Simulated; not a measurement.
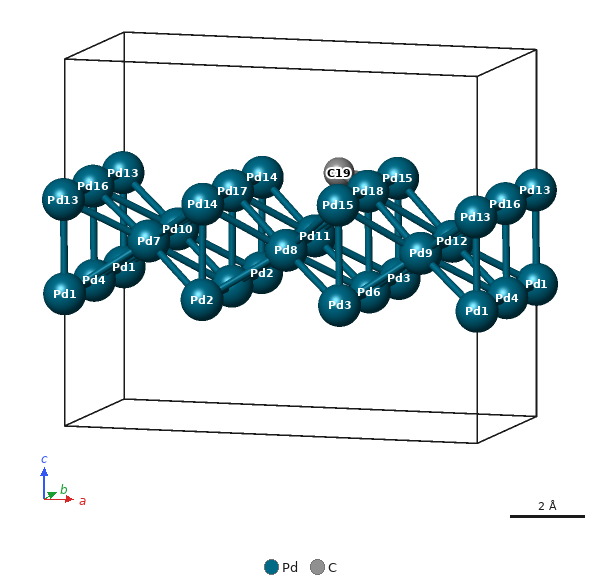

Fig. 1: The starting structure (ball-and-stick view of the cell of the calculation, with the vacuum cut short, seen slightly off an axis; atoms are numbered from 1 in the order of the input). An atom can appear more than once, as a periodic image.

## Pd18C: molecular dynamics (part 1 of 5)

- system: Pd18C (slab, 19 atoms in the cell)
- method: DFT PBEsol, scalar-relativistic, plane waves, PAW, PAW set soft_1, no spin polarisation

The input holds or restrains some coordinates. It belongs to a series of runs on one base structure; here: dynamics from the start. Figures and captions count atoms from 1; the log counts them from 0 in places.

Log
```
Warning: md: disabling space-group detection — thermal motion breaks the input geometry's symmetry, so no spatial operation reduces the k-mesh or symmetrises the density; time reversal is kept, so that k and −k are solved as one point where they differ and the mesh holds both, and exact exchange and, on two spinor components, a DFT+U term hold to it where the run has them: on two components no moment then forms, and a state that bears one, which a typed moment (crystal.atoms[].spin; refused beside efield: under a hybrid functional) reaches, can lie lower, under hf by electronvolts; crystal.symmetry.detect: false (a key that needs symmetry detection or time reversal refuses this as the deck is read) with time_reversal: false beside it drops time reversal too
Warning: [file] the record states the generating functional pbe (its physics header spells it `PBE`), which answers neither for hamiltonian.xc's functional nor for the pbesol family's — results may be inconsistent (PPs are generated against a specific XC)
Warning: [file] the record states the generating functional pbe (its physics header spells it `PBE`), which answers neither for hamiltonian.xc's functional nor for the pbesol family's — results may be inconsistent (PPs are generated against a specific XC)
Engine: dft, x86_64-unknown-linux-gnu
Pseudopotentials: kind: paw
Pseudopotential: Pd, paw, valence charge 18, recommended cutoff 420 eV (normal), [file]
Pseudopotential: C, paw, valence charge 4, recommended cutoff 420 eV (normal), [file]
Functional definition: PBEsol
  exchange = pbesol_x
  correlation = pbesol_c
Crystal: 19 atoms, lattice volume = 1011.192 Å³
Basis set: ecut = 420 eV, 19757 PW (Γ), exchange–correlation on 160×80×216 points (8 copies of the dense FFT grid, shifted against one another)
Bands: 197, of which v1, the nominal top of the filled ones, is band 164 counted from 1 (163 counted from 0)
Symmetry: 1 space group operations
k-points: 2 of 3 (time reversal used)
Non-local potential: Pd, projectors of the file, l = 0: 2, l = 1: 2, l = 2: 2, l = 3: 1
Non-local potential: C, projectors of the file, l = 0: 2, l = 1: 2, l = 2: 1
PAW form: soft (Blöchl's): semilocal exchange-correlation on the pseudo side does not see the compensation charge
PAW frozen core: Pd, regenerated for the run's functional, and the local potential with it (the file was generated under x = pbe(κ = 0.804, μ = 0.2195149727645171), c = pbe(β = 0.06672455060314922))
PAW frozen core: C, regenerated for the run's functional, and the local potential with it (the file was generated under x = pbe(κ = 0.804, μ = 0.2195149727645171), c = pbe(β = 0.06672455060314922))
PAW one-centre angular grid: Pd, 590 points (default); XC on 64 Gauss nodes
PAW one-centre angular grid: C, 110 points (default); XC on 64 Gauss nodes
Initial density: superposition of atomic densities (neutral atoms: chi_scale 0, normalization atom)
Initial wavefunctions: pseudopotential atomic-orbital guess
Functional: x = pbesol(κ = 0.804, μ = 0.12345679012345678), c = pbesol(β = 0.046)
SCF iter   1: F=—  HF=-124574.189314 eV  |F-HF|=—  |Δ(HF+E_count)|=         —  Δρ=9.86e-2  dr2=1.25e2  ethr=3.10e-3  ⟨swp⟩=8.0  Hψ=1644  notcnv=0  defer=6
preconditioner: auto → LDOS  [metal: Δε(μ)=0.022 eV  Ē_g=5.359 eV  σ=0.050 eV  W_gap=0.11  n_scr=180 (ndim 8)  ℏωp=15.8 eV  f_vac=0.647  D(μ)=44.79/eV (n_scr^D=396)  β→1.0]
SCF iter   2: F=—  HF=-124577.253593 eV  |F-HF|=—  |Δ(HF+E_count)|=    3.06e0  Δρ=1.07e-1  dr2=1.14e2  ethr=3.10e-3  ⟨swp⟩=4.0  Hψ=1062  notcnv=0  defer=30
SCF iter   3: F=—  HF=-124550.432156 eV  |F-HF|=—  |Δ(HF+E_count)|=    2.68e1  Δρ=1.76e-2  dr2=2.55e0  ethr=3.10e-3  ⟨swp⟩=3.0  Hψ=1012  notcnv=0  defer=43
SCF iter   4: F=—  HF=-124550.316684 eV  |F-HF|=—  |Δ(HF+E_count)|=   1.15e-1  Δρ=5.92e-3  dr2=9.52e-1  ethr=7.78e-4  ⟨swp⟩=3.0  Hψ=664  notcnv=0  defer=44
SCF iter   5: F=—  HF=-124550.247206 eV  |F-HF|=—  |Δ(HF+E_count)|=   6.95e-2  Δρ=2.75e-3  dr2=1.63e-1  ethr=2.90e-4  ⟨swp⟩=4.0  Hψ=491  notcnv=0  defer=37
SCF iter   6: F=—  HF=-124550.248129 eV  |F-HF|=—  |Δ(HF+E_count)|=   9.23e-4  Δρ=1.84e-3  dr2=6.54e-2  ethr=4.95e-5  ⟨swp⟩=1.5  Hψ=430  notcnv=0  defer=37
SCF iter   7: F=—  HF=-124550.245211 eV  |F-HF|=—  |Δ(HF+E_count)|=   2.92e-3  Δρ=9.32e-4  dr2=1.62e-2  ethr=1.99e-5  ⟨swp⟩=2.0  Hψ=370  notcnv=0  defer=37
SCF iter   8: F=—  HF=-124550.244876 eV  |F-HF|=—  |Δ(HF+E_count)|=   3.35e-4  Δρ=3.73e-4  dr2=2.50e-3  ethr=4.94e-6  ⟨swp⟩=2.0  Hψ=412  notcnv=0  defer=37
SCF iter   9: F=—  HF=-124550.245063 eV  |F-HF|=—  |Δ(HF+E_count)|=   1.87e-4  Δρ=1.40e-4  dr2=4.32e-4  ethr=7.62e-7  ⟨swp⟩=2.0  Hψ=499  notcnv=0  defer=37
SCF iter  10: F=—  HF=-124550.245093 eV  |F-HF|=—  |Δ(HF+E_count)|=   2.99e-5  Δρ=6.70e-5  dr2=9.69e-5  ethr=1.32e-7  ⟨swp⟩=2.0  Hψ=526  notcnv=0  defer=37
SCF iter  11: F=—  HF=-124550.245245 eV  |F-HF|=—  |Δ(HF+E_count)|=   1.52e-4  Δρ=3.85e-5  dr2=4.09e-5  ethr=2.95e-8  ⟨swp⟩=2.0  Hψ=540  notcnv=0  defer=37
SCF iter  12: F=—  HF=-124550.245237 eV  |F-HF|=—  |Δ(HF+E_count)|=   7.58e-6  Δρ=2.25e-5  dr2=1.09e-5  ethr=1.25e-8  ⟨swp⟩=2.0  Hψ=452  notcnv=0  defer=37
SCF iter  13: F=—  HF=-124550.245386 eV  |F-HF|=—  |Δ(HF+E_count)|=   1.49e-4  Δρ=1.10e-5  dr2=2.61e-6  ethr=3.34e-9  ⟨swp⟩=2.0  Hψ=457  notcnv=0  defer=37
SCF iter  14: F=—  HF=-124550.245386 eV  |F-HF|=—  |Δ(HF+E_count)|=   5.79e-7  Δρ=6.03e-6  dr2=8.18e-7  ethr=7.96e-10  ⟨swp⟩=2.0  Hψ=549  notcnv=0  defer=37
SCF iter  15: F=—  HF=-124550.245387 eV  |F-HF|=—  |Δ(HF+E_count)|=   4.41e-7  Δρ=2.58e-6  dr2=1.56e-7  ethr=2.49e-10  ⟨swp⟩=1.5  Hψ=434  notcnv=0  defer=37
SCF iter  16: F=—  HF=-124550.245387 eV  |F-HF|=—  |Δ(HF+E_count)|=   8.00e-8  Δρ=1.18e-6  dr2=3.22e-8  ethr=4.75e-11  ⟨swp⟩=1.5  Hψ=417  notcnv=0  defer=37
SCF iter  17: F=-124550.245387 eV  HF=-124550.245387 eV  |F-HF|=1.31e-10  |Δ(HF+E_count)|=   4.65e-8  Δρ=5.37e-7  dr2=5.83e-9  ethr=5.79e-12  ⟨swp⟩=4.0  Hψ=1121  notcnv=0
SCF 1 converged in 17 iterations: F = -124550.245387 eV  dr2 = 5.83e-9
  greatest PAW one-centre occupation: 0.999 electrons in one spin orbital (limit 2), on the Pd atom at site 14 (counted from 0), in its partial waves of l = 0
md step     0: t =     0.00 fs  T =   700.0 K  F+E_penalty+E_count = -124550.24538690 eV  E_kin = 1.176266 eV  conserved = -124549.06912091 eV  (17 SCF iters)
Initial density: handed on by an earlier stage of this run
Initial wavefunctions: those handed on with the density
iter 1 solved again at ethr=2.20e-6 eV; its pass at ethr=3.10e-3 eV (dr2=7.22e-3 eV) is discarded
SCF iter   1: F=—  HF=-124550.243569 eV  |F-HF|=—  |Δ(HF+E_count)|=         —  Δρ=5.30e-4  dr2=4.00e-3  ethr=2.20e-6  ⟨swp⟩=5.5  Hψ=1855  notcnv=0
preconditioner: auto → LDOS  [metal: Δε(μ)=0.023 eV  Ē_g=6.035 eV  σ=0.050 eV  W_gap=0.11  n_scr=180 (ndim 8)  ℏωp=15.8 eV  f_vac=0.638  D(μ)=42.36/eV (n_scr^D=358)  β→1.0]
SCF iter   2: F=—  HF=-124550.243346 eV  |F-HF|=—  |Δ(HF+E_count)|=   2.23e-4  Δρ=3.15e-4  dr2=1.30e-3  ethr=1.22e-6  ⟨swp⟩=2.0  Hψ=749  notcnv=0  defer=8
SCF iter   3: F=—  HF=-124550.243031 eV  |F-HF|=—  |Δ(HF+E_count)|=   3.14e-4  Δρ=1.04e-4  dr2=3.52e-4  ethr=3.98e-7  ⟨swp⟩=2.5  Hψ=700  notcnv=0  defer=8
SCF iter   4: F=—  HF=-124550.243013 eV  |F-HF|=—  |Δ(HF+E_count)|=   1.86e-5  Δρ=6.09e-5  dr2=8.28e-5  ethr=1.07e-7  ⟨swp⟩=2.0  Hψ=462  notcnv=0  defer=8
SCF iter   5: F=—  HF=-124550.243130 eV  |F-HF|=—  |Δ(HF+E_count)|=   1.17e-4  Δρ=2.67e-5  dr2=1.83e-5  ethr=2.53e-8  ⟨swp⟩=2.0  Hψ=463  notcnv=0  defer=8
SCF iter   6: F=—  HF=-124550.243287 eV  |F-HF|=—  |Δ(HF+E_count)|=   1.57e-4  Δρ=1.36e-5  dr2=3.85e-6  ethr=5.58e-9  ⟨swp⟩=2.0  Hψ=507  notcnv=0  defer=8
SCF iter   7: F=—  HF=-124550.243287 eV  |F-HF|=—  |Δ(HF+E_count)|=   4.91e-7  Δρ=8.22e-6  dr2=1.42e-6  ethr=1.17e-9  ⟨swp⟩=2.0  Hψ=560  notcnv=0  defer=8
SCF iter   8: F=—  HF=-124550.243287 eV  |F-HF|=—  |Δ(HF+E_count)|=   2.83e-7  Δρ=4.41e-6  dr2=4.42e-7  ethr=4.34e-10  ⟨swp⟩=1.0  Hψ=374  notcnv=0  defer=8
SCF iter   9: F=—  HF=-124550.243287 eV  |F-HF|=—  |Δ(HF+E_count)|=   1.45e-7  Δρ=1.85e-6  dr2=6.74e-8  ethr=1.35e-10  ⟨swp⟩=1.0  Hψ=374  notcnv=0  defer=8
[...]
  greatest PAW one-centre occupation: 0.999 electrons in one spin orbital (limit 2), on the Pd atom at site 17 (counted from 0), in its partial waves of l = 0
md step     1: t =     1.00 fs  T =   698.8 K  F+E_penalty+E_count = -124550.24328748 eV  E_kin = 1.174176 eV  conserved = -124549.06911156 eV  (10 SCF iters)
[... from here on the SCF iterations and repeated set-up lines of each step are left out, up to the last step ...]
md step     2: t =     2.00 fs  T =   695.7 K  F+E_penalty+E_count = -124550.23821616 eV  E_kin = 1.169117 eV  conserved = -124549.06909920 eV  (10 SCF iters)
md step     3: t =     3.00 fs  T =   691.1 K  F+E_penalty+E_count = -124550.23034816 eV  E_kin = 1.161264 eV  conserved = -124549.06908440 eV  (10 SCF iters)
md step     4: t =     4.00 fs  T =   684.9 K  F+E_penalty+E_count = -124550.21989888 eV  E_kin = 1.150833 eV  conserved = -124549.06906794 eV  (10 SCF iters)
md step     5: t =     5.00 fs  T =   677.3 K  F+E_penalty+E_count = -124550.20711315 eV  E_kin = 1.138067 eV  conserved = -124549.06905038 eV  (4 SCF iters)
md step     6: t =     6.00 fs  T =   668.4 K  F+E_penalty+E_count = -124550.19225525 eV  E_kin = 1.123232 eV  conserved = -124549.06903193 eV  (3 SCF iters)
md step     7: t =     7.00 fs  T =   658.5 K  F+E_penalty+E_count = -124550.17559980 eV  E_kin = 1.106602 eV  conserved = -124549.06901345 eV  (3 SCF iters)
md step     8: t =     8.00 fs  T =   647.7 K  F+E_penalty+E_count = -124550.15742327 eV  E_kin = 1.088453 eV  conserved = -124549.06899582 eV  (3 SCF iters)
md step     9: t =     9.00 fs  T =   636.2 K  F+E_penalty+E_count = -124550.13799614 eV  E_kin = 1.069056 eV  conserved = -124549.06897927 eV  (3 SCF iters)
md step    10: t =    10.00 fs  T =   624.1 K  F+E_penalty+E_count = -124550.11757595 eV  E_kin = 1.048669 eV  conserved = -124549.06896402 eV  (10 SCF iters)
md step    11: t =    11.00 fs  T =   611.5 K  F+E_penalty+E_count = -124550.09640115 eV  E_kin = 1.027532 eV  conserved = -124549.06895031 eV  (4 SCF iters)
md step    12: t =    12.00 fs  T =   598.6 K  F+E_penalty+E_count = -124550.07468594 eV  E_kin = 1.005858 eV  conserved = -124549.06893848 eV  (3 SCF iters)
md step    13: t =    13.00 fs  T =   585.5 K  F+E_penalty+E_count = -124550.05261655 eV  E_kin = 0.983835 eV  conserved = -124549.06892881 eV  (3 SCF iters)
md step    14: t =    14.00 fs  T =   572.3 K  F+E_penalty+E_count = -124550.03034887 eV  E_kin = 0.961618 eV  conserved = -124549.06892119 eV  (2 SCF iters)
md step    15: t =    15.00 fs  T =   559.0 K  F+E_penalty+E_count = -124550.00800783 eV  E_kin = 0.939334 eV  conserved = -124549.06891538 eV  (3 SCF iters)
md step    16: t =    16.00 fs  T =   545.8 K  F+E_penalty+E_count = -124549.98568826 eV  E_kin = 0.917077 eV  conserved = -124549.06891133 eV  (3 SCF iters)
md step    17: t =    17.00 fs  T =   532.6 K  F+E_penalty+E_count = -124549.96345747 eV  E_kin = 0.894917 eV  conserved = -124549.06890877 eV  (2 SCF iters)
md step    18: t =    18.00 fs  T =   519.5 K  F+E_penalty+E_count = -124549.94135902 eV  E_kin = 0.872897 eV  conserved = -124549.06890732 eV  (3 SCF iters)
md step    19: t =    19.00 fs  T =   506.5 K  F+E_penalty+E_count = -124549.91941754 eV  E_kin = 0.851042 eV  conserved = -124549.06890669 eV  (3 SCF iters)
md step    20: t =    20.00 fs  T =   493.6 K  F+E_penalty+E_count = -124549.89764393 eV  E_kin = 0.829364 eV  conserved = -124549.06890652 eV  (10 SCF iters)
md step    21: t =    21.00 fs  T =   480.8 K  F+E_penalty+E_count = -124549.87604079 eV  E_kin = 0.807866 eV  conserved = -124549.06890642 eV  (4 SCF iters)
md step    22: t =    22.00 fs  T =   468.1 K  F+E_penalty+E_count = -124549.85460740 eV  E_kin = 0.786548 eV  conserved = -124549.06890620 eV  (3 SCF iters)
md step    23: t =    23.00 fs  T =   455.5 K  F+E_penalty+E_count = -124549.83334406 eV  E_kin = 0.765409 eV  conserved = -124549.06890586 eV  (3 SCF iters)
md step    24: t =    24.00 fs  T =   443.0 K  F+E_penalty+E_count = -124549.81225536 eV  E_kin = 0.744456 eV  conserved = -124549.06890505 eV  (3 SCF iters)
md step    25: t =    25.00 fs  T =   430.7 K  F+E_penalty+E_count = -124549.79135244 eV  E_kin = 0.723699 eV  conserved = -124549.06890364 eV  (4 SCF iters)
md step    26: t =    26.00 fs  T =   418.5 K  F+E_penalty+E_count = -124549.77065395 eV  E_kin = 0.703157 eV  conserved = -124549.06890173 eV  (3 SCF iters)
md step    27: t =    27.00 fs  T =   406.4 K  F+E_penalty+E_count = -124549.75018603 eV  E_kin = 0.682855 eV  conserved = -124549.06889923 eV  (2 SCF iters)
md step    28: t =    28.00 fs  T =   394.5 K  F+E_penalty+E_count = -124549.72998129 eV  E_kin = 0.662826 eV  conserved = -124549.06889656 eV  (3 SCF iters)
md step    29: t =    29.00 fs  T =   382.7 K  F+E_penalty+E_count = -124549.71007700 eV  E_kin = 0.643107 eV  conserved = -124549.06889386 eV  (2 SCF iters)
md step    30: t =    30.00 fs  T =   371.2 K  F+E_penalty+E_count = -124549.69051293 eV  E_kin = 0.623738 eV  conserved = -124549.06889118 eV  (10 SCF iters)
md step    31: t =    31.00 fs  T =   359.9 K  F+E_penalty+E_count = -124549.67132872 eV  E_kin = 0.604756 eV  conserved = -124549.06888893 eV  (4 SCF iters)
md step    32: t =    32.00 fs  T =   348.8 K  F+E_penalty+E_count = -124549.65256160 eV  E_kin = 0.586200 eV  conserved = -124549.06888706 eV  (3 SCF iters)
md step    33: t =    33.00 fs  T =   338.1 K  F+E_penalty+E_count = -124549.63424418 eV  E_kin = 0.568101 eV  conserved = -124549.06888562 eV  (3 SCF iters)
md step    34: t =    34.00 fs  T =   327.6 K  F+E_penalty+E_count = -124549.61640294 eV  E_kin = 0.550485 eV  conserved = -124549.06888469 eV  (3 SCF iters)
md step    35: t =    35.00 fs  T =   317.4 K  F+E_penalty+E_count = -124549.59905738 eV  E_kin = 0.533373 eV  conserved = -124549.06888427 eV  (3 SCF iters)
md step    36: t =    36.00 fs  T =   307.5 K  F+E_penalty+E_count = -124549.58222026 eV  E_kin = 0.516776 eV  conserved = -124549.06888414 eV  (2 SCF iters)
md step    37: t =    37.00 fs  T =   298.0 K  F+E_penalty+E_count = -124549.56589882 eV  E_kin = 0.500701 eV  conserved = -124549.06888438 eV  (3 SCF iters)
md step    38: t =    38.00 fs  T =   288.7 K  F+E_penalty+E_count = -124549.55009726 eV  E_kin = 0.485152 eV  conserved = -124549.06888490 eV  (3 SCF iters)
md step    39: t =    39.00 fs  T =   279.8 K  F+E_penalty+E_count = -124549.53482039 eV  E_kin = 0.470135 eV  conserved = -124549.06888517 eV  (2 SCF iters)
md step    40: t =    40.00 fs  T =   271.2 K  F+E_penalty+E_count = -124549.52007843 eV  E_kin = 0.455660 eV  conserved = -124549.06888489 eV  (9 SCF iters)
md step    41: t =    41.00 fs  T =   262.9 K  F+E_penalty+E_count = -124549.50589248 eV  E_kin = 0.441747 eV  conserved = -124549.06888348 eV  (4 SCF iters)
md step    42: t =    42.00 fs  T =   255.0 K  F+E_penalty+E_count = -124549.49230071 eV  E_kin = 0.428436 eV  conserved = -124549.06888059 eV  (3 SCF iters)
md step    43: t =    43.00 fs  T =   247.4 K  F+E_penalty+E_count = -124549.47936430 eV  E_kin = 0.415787 eV  conserved = -124549.06887597 eV  (3 SCF iters)
md step    44: t =    44.00 fs  T =   240.4 K  F+E_penalty+E_count = -124549.46717274 eV  E_kin = 0.403890 eV  conserved = -124549.06886931 eV  (3 SCF iters)
md step    45: t =    45.00 fs  T =   233.8 K  F+E_penalty+E_count = -124549.45584746 eV  E_kin = 0.392868 eV  conserved = -124549.06886046 eV  (3 SCF iters)
md step    46: t =    46.00 fs  T =   227.8 K  F+E_penalty+E_count = -124549.44554311 eV  E_kin = 0.382873 eV  conserved = -124549.06884954 eV  (3 SCF iters)
md step    47: t =    47.00 fs  T =   222.6 K  F+E_penalty+E_count = -124549.43644563 eV  E_kin = 0.374094 eV  conserved = -124549.06883669 eV  (2 SCF iters)
md step    48: t =    48.00 fs  T =   218.2 K  F+E_penalty+E_count = -124549.42876653 eV  E_kin = 0.366740 eV  conserved = -124549.06882269 eV  (3 SCF iters)
md step    49: t =    49.00 fs  T =   214.9 K  F+E_penalty+E_count = -124549.42273315 eV  E_kin = 0.361040 eV  conserved = -124549.06880858 eV  (3 SCF iters)
md step    50: t =    50.00 fs  T =   212.6 K  F+E_penalty+E_count = -124549.41857527 eV  E_kin = 0.357223 eV  conserved = -124549.06879520 eV  (9 SCF iters)
md step    51: t =    51.00 fs  T =   211.6 K  F+E_penalty+E_count = -124549.41650889 eV  E_kin = 0.355506 eV  conserved = -124549.06878367 eV  (5 SCF iters)
md step    52: t =    52.00 fs  T =   211.9 K  F+E_penalty+E_count = -124549.41671849 eV  E_kin = 0.356074 eV  conserved = -124549.06877509 eV  (3 SCF iters)
md step    53: t =    53.00 fs  T =   213.7 K  F+E_penalty+E_count = -124549.41933986 eV  E_kin = 0.359065 eV  conserved = -124549.06877057 eV  (3 SCF iters)
md step    54: t =    54.00 fs  T =   216.9 K  F+E_penalty+E_count = -124549.42444508 eV  E_kin = 0.364552 eV  conserved = -124549.06877075 eV  (3 SCF iters)
md step    55: t =    55.00 fs  T =   221.7 K  F+E_penalty+E_count = -124549.43203209 eV  E_kin = 0.372536 eV  conserved = -124549.06877589 eV  (3 SCF iters)
md step    56: t =    56.00 fs  T =   227.9 K  F+E_penalty+E_count = -124549.44201997 eV  E_kin = 0.382940 eV  conserved = -124549.06878585 eV  (3 SCF iters)
md step    57: t =    57.00 fs  T =   235.4 K  F+E_penalty+E_count = -124549.45425069 eV  E_kin = 0.395609 eV  conserved = -124549.06880018 eV  (2 SCF iters)
md step    58: t =    58.00 fs  T =   244.2 K  F+E_penalty+E_count = -124549.46849751 eV  E_kin = 0.410321 eV  conserved = -124549.06881778 eV  (4 SCF iters)
md step    59: t =    59.00 fs  T =   254.0 K  F+E_penalty+E_count = -124549.48447872 eV  E_kin = 0.426798 eV  conserved = -124549.06883749 eV  (3 SCF iters)
md step    60: t =    60.00 fs  T =   264.7 K  F+E_penalty+E_count = -124549.50187541 eV  E_kin = 0.444725 eV  conserved = -124549.06885824 eV  (10 SCF iters)
md step    61: t =    61.00 fs  T =   276.0 K  F+E_penalty+E_count = -124549.52035126 eV  E_kin = 0.463770 eV  conserved = -124549.06887858 eV  (3 SCF iters)
md step    62: t =    62.00 fs  T =   287.8 K  F+E_penalty+E_count = -124549.53957208 eV  E_kin = 0.483602 eV  conserved = -124549.06889736 eV  (3 SCF iters)
md step    63: t =    63.00 fs  T =   299.9 K  F+E_penalty+E_count = -124549.55922343 eV  E_kin = 0.503910 eV  conserved = -124549.06891366 eV  (3 SCF iters)
md step    64: t =    64.00 fs  T =   312.1 K  F+E_penalty+E_count = -124549.57902498 eV  E_kin = 0.524413 eV  conserved = -124549.06892704 eV  (4 SCF iters)
md step    65: t =    65.00 fs  T =   324.3 K  F+E_penalty+E_count = -124549.59874066 eV  E_kin = 0.544879 eV  conserved = -124549.06893713 eV  (3 SCF iters)
```

Run time: the PBEsol dynamics run behind this (19 atoms in its input) took 19 min on 4 threads of Intel Xeon Platinum 8259CL (Skylake/Cascade Lake), with a peak memory of 2.1 GiB. Launch command: `dft run input.yaml --threads 4 --pin off --max-ram 10240MiB --backend cpu --events-out ev --progress --plain --runs-dir out`. The host was shared, so the time is rough. The program was a development build.
